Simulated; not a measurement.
# Run report: H16SO10, molecular dynamics (part 1 of 2)

H16SO10 (disordered cell, 27 atoms in the cell), computed with DFT PBE, scalar-relativistic, plane waves, PAW, no spin polarisation.

It belongs to a series of runs on one base structure; here: dynamics from the start. Figures and captions count atoms from 1; the log counts them from 0 in places.

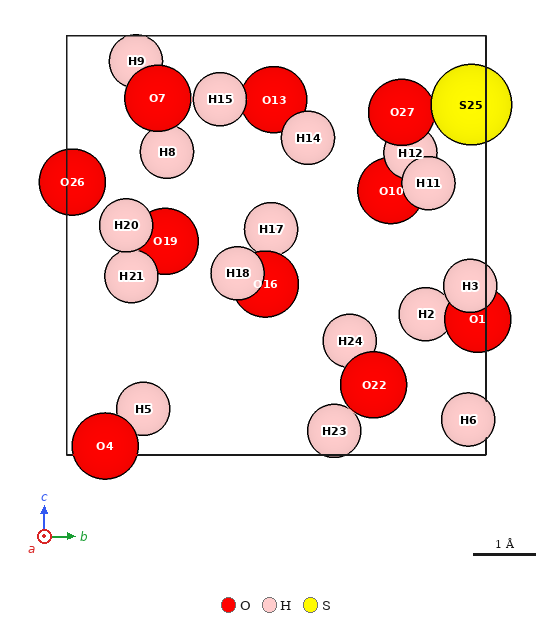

The starting structure (spheres-only view of the cell of the calculation, along the a axis; bonded neighbours outside the cell are drawn too; atoms are numbered from 1 in the order of the input).

**Key numbers**

```csv
quantity,value
outcome,finished
mean temperature over the second half,986 K
trajectory,"300 steps, 225 fs"
ensemble,nvt_langevin
temperature in the input,1000.0 K
time step,0.75 fs
electrons treated,82
potential energy (free energy of the electrons) (last step),−6828.9921 eV
Fermi energy (last step),−0.928 eV
largest force (length of the vector) (last step),3.770 eV/Å
hardware,"1 thread of Arm Neoverse V2, 24 GiB of memory available, shared host"
wall time,7.6 min
peak memory,0.37 GiB
```

**Notes**

The input asks for low accuracy. The k-point mesh is coarse for a cell of this size, so the results may not be converged. So short a trajectory is not equilibrated. The logged temperature at the start can lie below the typed one, since it is counted over all degrees of freedom.

**Input file**
```yaml
accuracy: low
crystal:
  lattice:
    - [6.796884, 0.0, 0.0]
    - [0.0, 6.796884, 0.0]
    - [0.0, 0.0, 6.796884]
  atoms:
    - { symbol: O, position: [0.34818814, 0.9804903, 0.32362013] }
    - { symbol: H, position: [0.27394879, 0.85620105, 0.33569417] }
    - { symbol: H, position: [0.46726973, 0.96252458, 0.40333011] }
    - { symbol: O, position: [0.98930992, 0.09170365, 0.02125091] }
    - { symbol: H, position: [0.92190176, 0.18237904, 0.11001204] }
    - { symbol: H, position: [0.97691877, -0.04243595, 0.08453613] }
    - { symbol: O, position: [0.33848572, 0.2173431, 0.85070655] }
    - { symbol: H, position: [0.26900684, 0.23910775, 0.72328189] }
    - { symbol: H, position: [0.23331767, 0.16511443, 0.93873099] }
    - { symbol: O, position: [0.06867895, 0.7731915, 0.63065567] }
    - { symbol: H, position: [-0.04534309, 0.86280055, 0.64824833] }
    - { symbol: H, position: [0.17310361, 0.81981825, 0.7207833] }
    - { symbol: O, position: [0.89356996, 0.4937664, 0.84746289] }
    - { symbol: H, position: [0.97577656, 0.57541575, 0.75645806] }
    - { symbol: H, position: [0.95965266, 0.36541028, 0.84855914] }
    - { symbol: O, position: [0.76554937, 0.47379744, 0.4076281] }
    - { symbol: H, position: [0.7090408, 0.48739151, 0.53858846] }
    - { symbol: H, position: [0.8918238, 0.40750398, 0.43319798] }
    - { symbol: O, position: [0.09961679, 0.23488547, 0.50941347] }
    - { symbol: H, position: [-0.00303551, 0.14172252, 0.54760369] }
    - { symbol: H, position: [0.19129884, 0.15428022, 0.42647628] }
    - { symbol: O, position: [0.96277687, 0.73189529, 0.16730269] }
    - { symbol: H, position: [0.94144635, 0.63808806, 0.05739679] }
    - { symbol: H, position: [0.8796994, 0.6750194, 0.27222272] }
    - { symbol: S, position: [0.58313723, 0.96526463, 0.83567104] }
    - { symbol: O, position: [0.68902381, 1.01345253, 0.65081299] }
    - { symbol: O, position: [0.44844497, 0.79877856, 0.81719041] }
basis:
  ecutwfc: 420.0
kpoints:
  mp_grid: { grid: [1, 1, 1] }
hamiltonian:
  xc: pbe
scf:
  occupations: { method: fermi_dirac, width: 0.02 }
  lower_state_search: "off"
md:
  timestep: 0.75
  n_steps: 300
  ensemble: nvt_langevin
  temperature: 1000.0
  initial_velocities: maxwell_boltzmann
  seed: 911034
  friction: 0.02
  masses: [{ species: H, mass: 2.014 }]
```

Launch command:
```bash
dft run input.yaml --threads 1 --pin off --max-ram 3072MiB --backend cpu --events-out ev --progress --plain --runs-dir out
```

**Log**
```
Warning: md: disabling space-group detection — thermal motion breaks the input geometry's symmetry, so no spatial operation reduces the k-mesh or symmetrises the density; time reversal is kept, so that k and −k are solved as one point where they differ and the mesh holds both, and exact exchange and, on two spinor components, a DFT+U term hold to it where the run has them: on two components no moment then forms, and a state that bears one, which a typed moment (crystal.atoms[].spin; refused beside efield: under a hybrid functional) reaches, can lie lower, under hf by electronvolts; crystal.symmetry.detect: false (a key that needs symmetry detection or time reversal refuses this as the deck is read) with time_reversal: false beside it drops time reversal too
Engine: dft, aarch64-unknown-linux-gnu
Pseudopotentials: kind: paw
Pseudopotential: O, paw, valence charge 6, recommended cutoff 420 eV (normal), O.paw
Pseudopotential: H, paw, valence charge 1, recommended cutoff 420 eV (normal), H.paw
Pseudopotential: S, paw, valence charge 6, recommended cutoff 420 eV (normal), S.paw
Functional definition: PBE
  parameter kappa = 0.804
  parameter beta = 0.06672455060314922
  exchange = pbe_x(kappa = kappa, mu = beta*pi^2/3)
  correlation = pbe_c(beta = beta)
Crystal: 27 atoms, lattice volume = 314.000 Å³
Basis set: ecut = 420 eV, 6043 PW (Γ), exchange–correlation on 96×96×96 points (8 copies of the dense FFT grid, shifted against one another)
Bands: 68, of which v1, the nominal top of the filled ones, is band 41 counted from 1 (40 counted from 0)
Symmetry: 1 space group operations
k-points: 1
Non-local potential: O, projectors of the file, l = 0: 2, l = 1: 2, l = 2: 1
Non-local potential: H, projectors of the file, l = 0: 2, l = 1: 1
Non-local potential: S, projectors of the file, l = 0: 2, l = 1: 2, l = 2: 2
PAW form: soft (Blöchl's): semilocal exchange-correlation on the pseudo side does not see the compensation charge
PAW one-centre angular grid: O, 110 points (default); XC on 64 Gauss nodes
PAW one-centre angular grid: H, 110 points (default); XC on 64 Gauss nodes
PAW one-centre angular grid: S, 110 points (default); XC on 64 Gauss nodes
Initial density: superposition of atomic densities (neutral atoms: chi_scale 0, normalization atom), corrected by the library's trained network
Initial wavefunctions: pseudopotential atomic-orbital guess
Functional: x = pbe(κ = 0.804, μ = 0.2195149727645171), c = pbe(β = 0.06672455060314922)
SCF iter   1: F=—  HF=-6831.760193 eV  |F-HF|=—  |Δ(HF+E_count)|=         —  Δρ=4.31e-3  dr2=1.20e-1  ethr=1.77e-3  ⟨swp⟩=7.0  Hψ=328  notcnv=0  defer=11
preconditioner: auto → Resta (q_TF=auto, 2.181 Å⁻¹)  ε∞=2.2  [insulator: Δε(μ)=3.671 eV  Ē_g=17.093 eV  σ=0.020 eV  W_gap=1.00  n_scr=56 (ndim 8)  ℏωp=19.0 eV  f_vac=0.289  D(μ)=0.00/eV (n_scr^D=0)  ε∞_Penn≈2.2]
SCF iter   2: F=—  HF=-6831.708634 eV  |F-HF|=—  |Δ(HF+E_count)|=   5.16e-2  Δρ=2.09e-3  dr2=2.37e-2  ethr=1.46e-4  ⟨swp⟩=2.0  Hψ=105  notcnv=0  defer=23
SCF iter   3: F=—  HF=-6831.697467 eV  |F-HF|=—  |Δ(HF+E_count)|=   1.12e-2  Δρ=1.14e-3  dr2=6.29e-3  ethr=2.89e-5  ⟨swp⟩=3.0  Hψ=82  notcnv=0  defer=23
SCF iter   4: F=—  HF=-6831.695917 eV  |F-HF|=—  |Δ(HF+E_count)|=   1.55e-3  Δρ=9.35e-4  dr2=2.61e-3  ethr=7.67e-6  ⟨swp⟩=2.0  Hψ=90  notcnv=0  defer=23
SCF iter   5: F=—  HF=-6831.695482 eV  |F-HF|=—  |Δ(HF+E_count)|=   4.36e-4  Δρ=3.34e-4  dr2=3.36e-4  ethr=3.18e-6  ⟨swp⟩=2.0  Hψ=113  notcnv=0  defer=23
SCF iter   6: F=—  HF=-6831.695442 eV  |F-HF|=—  |Δ(HF+E_count)|=   3.97e-5  Δρ=1.14e-4  dr2=4.12e-5  ethr=4.10e-7  ⟨swp⟩=2.0  Hψ=74  notcnv=0  defer=23
SCF iter   7: F=—  HF=-6831.695515 eV  |F-HF|=—  |Δ(HF+E_count)|=   7.35e-5  Δρ=5.57e-5  dr2=8.96e-6  ethr=5.02e-8  ⟨swp⟩=2.0  Hψ=76  notcnv=0  defer=23
SCF iter   8: F=—  HF=-6831.695525 eV  |F-HF|=—  |Δ(HF+E_count)|=   9.20e-6  Δρ=1.66e-5  dr2=7.70e-7  ethr=1.09e-8  ⟨swp⟩=2.0  Hψ=76  notcnv=0  defer=23
SCF iter   9: F=—  HF=-6831.695525 eV  |F-HF|=—  |Δ(HF+E_count)|=   4.51e-7  Δρ=5.24e-6  dr2=9.04e-8  ethr=9.39e-10  ⟨swp⟩=2.0  Hψ=71  notcnv=0  defer=23
SCF iter  10: F=-6831.695525 eV  HF=-6831.695525 eV  |F-HF|=9.76e-9  |Δ(HF+E_count)|=   1.48e-8  Δρ=2.60e-6  dr2=1.86e-8  ethr=3.29e-11  ⟨swp⟩=5.0  Hψ=217  notcnv=0
SCF 1 converged in 10 iterations: F = -6831.695525 eV  dr2 = 1.86e-8
  greatest PAW one-centre occupation: 0.882 electrons in one spin orbital (limit 2), on the O atom at site 26 (counted from 0), in its partial waves of l = 0
md step     0: t =     0.00 fs  T =   963.0 K  F+E_penalty+E_count = -6831.69552506 eV  E_kin = 3.360760 eV  (10 SCF iters)
Initial density: handed on by an earlier stage of this run
Initial wavefunctions: those handed on with the density
iter 1 solved again at ethr=3.38e-5 eV; its pass at ethr=3.10e-3 eV (dr2=2.77e-2 eV) is discarded
SCF iter   1: F=—  HF=-6831.604022 eV  |F-HF|=—  |Δ(HF+E_count)|=         —  Δρ=4.47e-3  dr2=2.70e-2  ethr=3.38e-5  ⟨swp⟩=5.0  Hψ=376  notcnv=0
preconditioner: auto → Resta (q_TF=auto, 2.181 Å⁻¹)  ε∞=2.2  [insulator: Δε(μ)=3.186 eV  Ē_g=17.020 eV  σ=0.020 eV  W_gap=1.00  n_scr=56 (ndim 8)  ℏωp=19.0 eV  f_vac=0.289  D(μ)=0.00/eV (n_scr^D=0)  ε∞_Penn≈2.2]
SCF iter   2: F=—  HF=-6831.599882 eV  |F-HF|=—  |Δ(HF+E_count)|=   4.14e-3  Δρ=2.06e-3  dr2=4.60e-3  ethr=3.29e-5  ⟨swp⟩=3.0  Hψ=132  notcnv=0
SCF iter   3: F=—  HF=-6831.599949 eV  |F-HF|=—  |Δ(HF+E_count)|=   6.66e-5  Δρ=8.50e-4  dr2=1.03e-3  ethr=5.61e-6  ⟨swp⟩=2.0  Hψ=116  notcnv=0
SCF iter   4: F=—  HF=-6831.600010 eV  |F-HF|=—  |Δ(HF+E_count)|=   6.05e-5  Δρ=2.24e-4  dr2=1.34e-4  ethr=1.26e-6  ⟨swp⟩=2.0  Hψ=96  notcnv=0
SCF iter   5: F=—  HF=-6831.600010 eV  |F-HF|=—  |Δ(HF+E_count)|=   6.75e-7  Δρ=1.10e-4  dr2=3.71e-5  ethr=1.64e-7  ⟨swp⟩=2.0  Hψ=105  notcnv=0
SCF iter   6: F=—  HF=-6831.600103 eV  |F-HF|=—  |Δ(HF+E_count)|=   9.30e-5  Δρ=4.90e-5  dr2=7.41e-6  ethr=4.52e-8  ⟨swp⟩=2.0  Hψ=81  notcnv=0
SCF iter   7: F=—  HF=-6831.600106 eV  |F-HF|=—  |Δ(HF+E_count)|=   2.68e-6  Δρ=1.61e-5  dr2=9.29e-7  ethr=9.03e-9  ⟨swp⟩=2.0  Hψ=94  notcnv=0
SCF iter   8: F=—  HF=-6831.600106 eV  |F-HF|=—  |Δ(HF+E_count)|=   3.13e-7  Δρ=8.41e-6  dr2=2.06e-7  ethr=1.13e-9  ⟨swp⟩=3.0  Hψ=124  notcnv=0
SCF iter   9: F=-6831.600106 eV  HF=-6831.600106 eV  |F-HF|=6.46e-9  |Δ(HF+E_count)|=   7.34e-9  Δρ=1.90e-6  dr2=8.74e-9  ethr=3.29e-11  ⟨swp⟩=4.0  Hψ=262  notcnv=0
SCF 2 converged in 9 iterations: F = -6831.600106 eV  dr2 = 8.74e-9
  greatest PAW one-centre occupation: 0.881 electrons in one spin orbital (limit 2), on the O atom at site 26 (counted from 0), in its partial waves of l = 0
md step     1: t =     0.75 fs  T =   916.6 K  F+E_penalty+E_count = -6831.60010624 eV  E_kin = 3.198992 eV  (9 SCF iters)
[... from here on the SCF iterations and repeated set-up lines of each step are left out, up to the last step ...]
md step     2: t =     1.50 fs  T =   891.1 K  F+E_penalty+E_count = -6831.35557528 eV  E_kin = 3.110007 eV  (9 SCF iters)
md step     3: t =     2.25 fs  T =   793.5 K  F+E_penalty+E_count = -6831.05060853 eV  E_kin = 2.769168 eV  (9 SCF iters)
md step     4: t =     3.00 fs  T =   722.4 K  F+E_penalty+E_count = -6830.78693411 eV  E_kin = 2.521096 eV  (9 SCF iters)
md step     5: t =     3.75 fs  T =   710.0 K  F+E_penalty+E_count = -6830.62572297 eV  E_kin = 2.477794 eV  (8 SCF iters)
md step     6: t =     4.50 fs  T =   673.9 K  F+E_penalty+E_count = -6830.58878892 eV  E_kin = 2.351892 eV  (7 SCF iters)
md step     7: t =     5.25 fs  T =   668.3 K  F+E_penalty+E_count = -6830.61472755 eV  E_kin = 2.332269 eV  (8 SCF iters)
md step     8: t =     6.00 fs  T =   672.3 K  F+E_penalty+E_count = -6830.64241267 eV  E_kin = 2.346184 eV  (7 SCF iters)
md step     9: t =     6.75 fs  T =   700.8 K  F+E_penalty+E_count = -6830.64468851 eV  E_kin = 2.445855 eV  (8 SCF iters)
md step    10: t =     7.50 fs  T =   663.3 K  F+E_penalty+E_count = -6830.57621493 eV  E_kin = 2.315017 eV  (9 SCF iters)
md step    11: t =     8.25 fs  T =   634.9 K  F+E_penalty+E_count = -6830.46899236 eV  E_kin = 2.215932 eV  (8 SCF iters)
md step    12: t =     9.00 fs  T =   641.0 K  F+E_penalty+E_count = -6830.42197173 eV  E_kin = 2.237021 eV  (8 SCF iters)
md step    13: t =     9.75 fs  T =   657.7 K  F+E_penalty+E_count = -6830.47009925 eV  E_kin = 2.295235 eV  (8 SCF iters)
md step    14: t =    10.50 fs  T =   712.5 K  F+E_penalty+E_count = -6830.58625685 eV  E_kin = 2.486535 eV  (7 SCF iters)
md step    15: t =    11.25 fs  T =   727.8 K  F+E_penalty+E_count = -6830.68027637 eV  E_kin = 2.540003 eV  (8 SCF iters)
md step    16: t =    12.00 fs  T =   740.3 K  F+E_penalty+E_count = -6830.68063691 eV  E_kin = 2.583695 eV  (9 SCF iters)
md step    17: t =    12.75 fs  T =   701.2 K  F+E_penalty+E_count = -6830.59528507 eV  E_kin = 2.447324 eV  (8 SCF iters)
md step    18: t =    13.50 fs  T =   637.0 K  F+E_penalty+E_count = -6830.45700487 eV  E_kin = 2.223304 eV  (8 SCF iters)
md step    19: t =    14.25 fs  T =   572.7 K  F+E_penalty+E_count = -6830.30471612 eV  E_kin = 1.998908 eV  (7 SCF iters)
md step    20: t =    15.00 fs  T =   526.0 K  F+E_penalty+E_count = -6830.20505519 eV  E_kin = 1.835615 eV  (9 SCF iters)
md step    21: t =    15.75 fs  T =   483.1 K  F+E_penalty+E_count = -6830.18971412 eV  E_kin = 1.686014 eV  (8 SCF iters)
md step    22: t =    16.50 fs  T =   545.0 K  F+E_penalty+E_count = -6830.24971771 eV  E_kin = 1.902073 eV  (8 SCF iters)
md step    23: t =    17.25 fs  T =   563.3 K  F+E_penalty+E_count = -6830.32098886 eV  E_kin = 1.966072 eV  (7 SCF iters)
md step    24: t =    18.00 fs  T =   617.3 K  F+E_penalty+E_count = -6830.32561336 eV  E_kin = 2.154305 eV  (7 SCF iters)
md step    25: t =    18.75 fs  T =   592.9 K  F+E_penalty+E_count = -6830.24206399 eV  E_kin = 2.069100 eV  (8 SCF iters)
md step    26: t =    19.50 fs  T =   572.6 K  F+E_penalty+E_count = -6830.07328364 eV  E_kin = 1.998269 eV  (8 SCF iters)
md step    27: t =    20.25 fs  T =   555.4 K  F+E_penalty+E_count = -6829.88649183 eV  E_kin = 1.938502 eV  (8 SCF iters)
md step    28: t =    21.00 fs  T =   542.3 K  F+E_penalty+E_count = -6829.79891234 eV  E_kin = 1.892465 eV  (8 SCF iters)
md step    29: t =    21.75 fs  T =   523.4 K  F+E_penalty+E_count = -6829.86746756 eV  E_kin = 1.826667 eV  (8 SCF iters)
md step    30: t =    22.50 fs  T =   551.8 K  F+E_penalty+E_count = -6830.04475658 eV  E_kin = 1.925721 eV  (9 SCF iters)
md step    31: t =    23.25 fs  T =   559.2 K  F+E_penalty+E_count = -6830.24242290 eV  E_kin = 1.951462 eV  (8 SCF iters)
md step    32: t =    24.00 fs  T =   620.0 K  F+E_penalty+E_count = -6830.40804832 eV  E_kin = 2.163872 eV  (8 SCF iters)
md step    33: t =    24.75 fs  T =   684.4 K  F+E_penalty+E_count = -6830.45633294 eV  E_kin = 2.388542 eV  (8 SCF iters)
md step    34: t =    25.50 fs  T =   633.0 K  F+E_penalty+E_count = -6830.34904809 eV  E_kin = 2.209333 eV  (8 SCF iters)
md step    35: t =    26.25 fs  T =   603.3 K  F+E_penalty+E_count = -6830.11157938 eV  E_kin = 2.105380 eV  (7 SCF iters)
md step    36: t =    27.00 fs  T =   552.5 K  F+E_penalty+E_count = -6829.86721326 eV  E_kin = 1.928323 eV  (8 SCF iters)
md step    37: t =    27.75 fs  T =   557.4 K  F+E_penalty+E_count = -6829.81587915 eV  E_kin = 1.945331 eV  (8 SCF iters)
md step    38: t =    28.50 fs  T =   581.4 K  F+E_penalty+E_count = -6829.98759718 eV  E_kin = 2.029248 eV  (8 SCF iters)
md step    39: t =    29.25 fs  T =   620.8 K  F+E_penalty+E_count = -6830.23041045 eV  E_kin = 2.166676 eV  (8 SCF iters)
md step    40: t =    30.00 fs  T =   688.1 K  F+E_penalty+E_count = -6830.40474176 eV  E_kin = 2.401346 eV  (9 SCF iters)
md step    41: t =    30.75 fs  T =   693.2 K  F+E_penalty+E_count = -6830.42396804 eV  E_kin = 2.419325 eV  (8 SCF iters)
md step    42: t =    31.50 fs  T =   642.9 K  F+E_penalty+E_count = -6830.24980379 eV  E_kin = 2.243669 eV  (8 SCF iters)
md step    43: t =    32.25 fs  T =   599.9 K  F+E_penalty+E_count = -6829.91220374 eV  E_kin = 2.093640 eV  (8 SCF iters)
md step    44: t =    33.00 fs  T =   477.4 K  F+E_penalty+E_count = -6829.58610160 eV  E_kin = 1.666086 eV  (8 SCF iters)
md step    45: t =    33.75 fs  T =   439.3 K  F+E_penalty+E_count = -6829.48281102 eV  E_kin = 1.533188 eV  (8 SCF iters)
md step    46: t =    34.50 fs  T =   490.1 K  F+E_penalty+E_count = -6829.63394351 eV  E_kin = 1.710524 eV  (8 SCF iters)
md step    47: t =    35.25 fs  T =   612.1 K  F+E_penalty+E_count = -6829.92526790 eV  E_kin = 2.136292 eV  (8 SCF iters)
md step    48: t =    36.00 fs  T =   705.6 K  F+E_penalty+E_count = -6830.20952477 eV  E_kin = 2.462422 eV  (8 SCF iters)
md step    49: t =    36.75 fs  T =   765.0 K  F+E_penalty+E_count = -6830.36081888 eV  E_kin = 2.670017 eV  (7 SCF iters)
md step    50: t =    37.50 fs  T =   765.8 K  F+E_penalty+E_count = -6830.29212070 eV  E_kin = 2.672492 eV  (9 SCF iters)
md step    51: t =    38.25 fs  T =   699.4 K  F+E_penalty+E_count = -6830.03747249 eV  E_kin = 2.440774 eV  (7 SCF iters)
md step    52: t =    39.00 fs  T =   585.8 K  F+E_penalty+E_count = -6829.73750319 eV  E_kin = 2.044316 eV  (8 SCF iters)
md step    53: t =    39.75 fs  T =   562.5 K  F+E_penalty+E_count = -6829.58125563 eV  E_kin = 1.962986 eV  (8 SCF iters)
md step    54: t =    40.50 fs  T =   587.2 K  F+E_penalty+E_count = -6829.64353894 eV  E_kin = 2.049241 eV  (8 SCF iters)
md step    55: t =    41.25 fs  T =   679.4 K  F+E_penalty+E_count = -6829.84558867 eV  E_kin = 2.370967 eV  (8 SCF iters)
md step    56: t =    42.00 fs  T =   775.5 K  F+E_penalty+E_count = -6830.04235470 eV  E_kin = 2.706361 eV  (7 SCF iters)
md step    57: t =    42.75 fs  T =   751.0 K  F+E_penalty+E_count = -6830.10875240 eV  E_kin = 2.621016 eV  (7 SCF iters)
md step    58: t =    43.50 fs  T =   746.2 K  F+E_penalty+E_count = -6830.02167040 eV  E_kin = 2.604219 eV  (8 SCF iters)
md step    59: t =    44.25 fs  T =   674.5 K  F+E_penalty+E_count = -6829.82166913 eV  E_kin = 2.353872 eV  (8 SCF iters)
md step    60: t =    45.00 fs  T =   639.5 K  F+E_penalty+E_count = -6829.58352115 eV  E_kin = 2.231963 eV  (9 SCF iters)
md step    61: t =    45.75 fs  T =   634.5 K  F+E_penalty+E_count = -6829.39530920 eV  E_kin = 2.214324 eV  (8 SCF iters)
md step    62: t =    46.50 fs  T =   626.8 K  F+E_penalty+E_count = -6829.34992351 eV  E_kin = 2.187504 eV  (8 SCF iters)
md step    63: t =    47.25 fs  T =   674.4 K  F+E_penalty+E_count = -6829.45313217 eV  E_kin = 2.353640 eV  (8 SCF iters)
md step    64: t =    48.00 fs  T =   734.4 K  F+E_penalty+E_count = -6829.61418524 eV  E_kin = 2.563192 eV  (7 SCF iters)
md step    65: t =    48.75 fs  T =   734.8 K  F+E_penalty+E_count = -6829.73198003 eV  E_kin = 2.564404 eV  (8 SCF iters)
md step    66: t =    49.50 fs  T =   773.8 K  F+E_penalty+E_count = -6829.72223708 eV  E_kin = 2.700688 eV  (8 SCF iters)
md step    67: t =    50.25 fs  T =   704.2 K  F+E_penalty+E_count = -6829.57088881 eV  E_kin = 2.457720 eV  (7 SCF iters)
md step    68: t =    51.00 fs  T =   620.7 K  F+E_penalty+E_count = -6829.33978716 eV  E_kin = 2.166092 eV  (7 SCF iters)
md step    69: t =    51.75 fs  T =   573.2 K  F+E_penalty+E_count = -6829.13910074 eV  E_kin = 2.000342 eV  (8 SCF iters)
md step    70: t =    52.50 fs  T =   555.6 K  F+E_penalty+E_count = -6829.05633977 eV  E_kin = 1.938961 eV  (9 SCF iters)
md step    71: t =    53.25 fs  T =   570.2 K  F+E_penalty+E_count = -6829.09655199 eV  E_kin = 1.989866 eV  (7 SCF iters)
md step    72: t =    54.00 fs  T =   610.6 K  F+E_penalty+E_count = -6829.18614316 eV  E_kin = 2.131157 eV  (7 SCF iters)
md step    73: t =    54.75 fs  T =   590.6 K  F+E_penalty+E_count = -6829.22403725 eV  E_kin = 2.061256 eV  (8 SCF iters)
md step    74: t =    55.50 fs  T =   582.7 K  F+E_penalty+E_count = -6829.19556582 eV  E_kin = 2.033657 eV  (7 SCF iters)
automatic band count: iteration 1 solves 47 bands in place of 68
[...]
SCF iter   5: F=—  HF=-6828.992112 eV  |F-HF|=—  |Δ(HF+E_count)|=   3.01e-5  Δρ=1.64e-4  dr2=9.21e-5  ethr=4.81e-7  ⟨swp⟩=2.0  Hψ=103  notcnv=0
SCF iter   6: F=—  HF=-6828.992146 eV  |F-HF|=—  |Δ(HF+E_count)|=   3.46e-5  Δρ=6.09e-5  dr2=1.33e-5  ethr=1.12e-7  ⟨swp⟩=3.0  Hψ=106  notcnv=0
SCF iter   7: F=—  HF=-6828.992139 eV  |F-HF|=—  |Δ(HF+E_count)|=   7.84e-6  Δρ=1.95e-5  dr2=1.32e-6  ethr=1.62e-8  ⟨swp⟩=2.0  Hψ=89  notcnv=0
SCF iter   8: F=—  HF=-6828.992139 eV  |F-HF|=—  |Δ(HF+E_count)|=   7.23e-7  Δρ=9.01e-6  dr2=2.41e-7  ethr=1.61e-9  ⟨swp⟩=2.0  Hψ=90  notcnv=0
SCF iter   9: F=-6828.992139 eV  HF=-6828.992139 eV  |F-HF|=1.59e-8  |Δ(HF+E_count)|=   2.52e-8  Δρ=2.56e-6  dr2=1.54e-8  ethr=3.29e-11  ⟨swp⟩=3.0  Hψ=251  notcnv=0
SCF 301 converged in 9 iterations: F = -6828.992139 eV  dr2 = 1.54e-8
md step   300: t =   225.00 fs  T =  1111.4 K  F+E_penalty+E_count = -6828.99213933 eV  E_kin = 3.878727 eV  (9 SCF iters)
```
